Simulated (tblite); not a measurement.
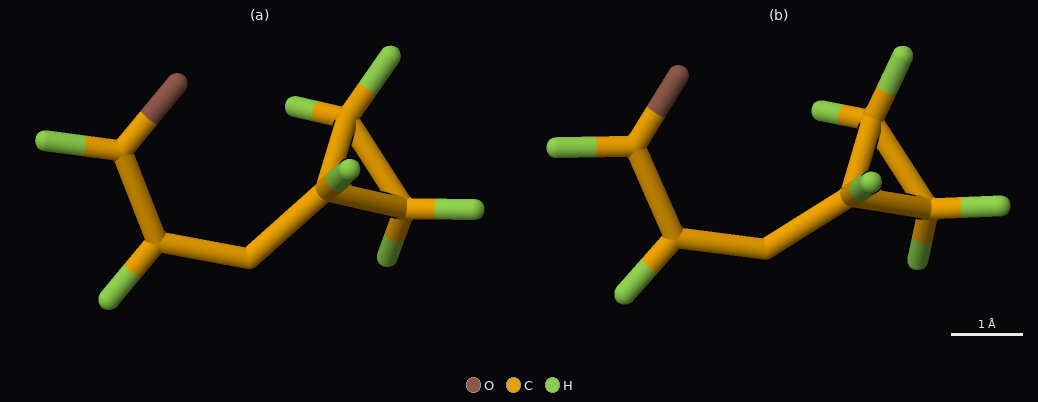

The structure of C$_{6}$H$_{7}$O (multiplicity 2) before (left) and after (right) a relaxation, at one scale.

Style: stick. Shown at a tilt.

These are results of tblite 0.8.0, GFN2-xTB geometry optimisation, gas phase, not measurements. 

Q: What changed between the two?

A: The atom that moves furthest after the best rigid fit is the O atom (0.29 Å). By element the largest moves are O 0.29 Å, H 0.19 Å, C 0.14 Å. Near-neighbour distances that change, for instance: C–O 1.256 → 1.203 Å, C–C 1.464 → 1.422 Å, C–H 1.118 → 1.079 Å, C–C 1.486 → 1.522 Å. Bond angles that change, for instance: C–C–C 126.0° → 138.5°, C–C–C 111.1° → 121.2°, H–C–H 121.7° → 114.2°. After 57 geometry steps the energy has fallen by 60.0 kJ/mol. Cost: 0.4 s on 1 thread of Arm Neoverse N1 (shared host).
